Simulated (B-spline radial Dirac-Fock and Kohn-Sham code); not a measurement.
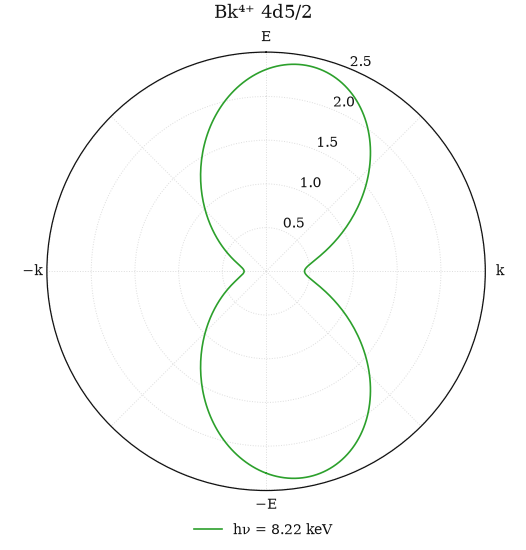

Angular distribution of photoelectrons from N5 (4d5/2) in the plane of the polarisation E (up) and the photon direction k (right), relative to an isotropic one. The figure is for berkelium in charge state +4 (Bk⁴⁺). Computed with a B-spline radial atomic code: a Dirac–Hartree–Slater potential; 1 + βP₂(cos θ) + (δ + γ cos²θ) sin θ cos φ with E1 and E1–E2 terms. Open shells are averaged over j.

> What are β, γ and δ at 8.22 keV?

β = 1.309, γ = 0.787, δ = 0.094.

> Is the pattern at 8.22 keV symmetric between forward and backward?

No: 45° forward of E it is 1.7 times the value 45° backward, from the non-dipole terms.
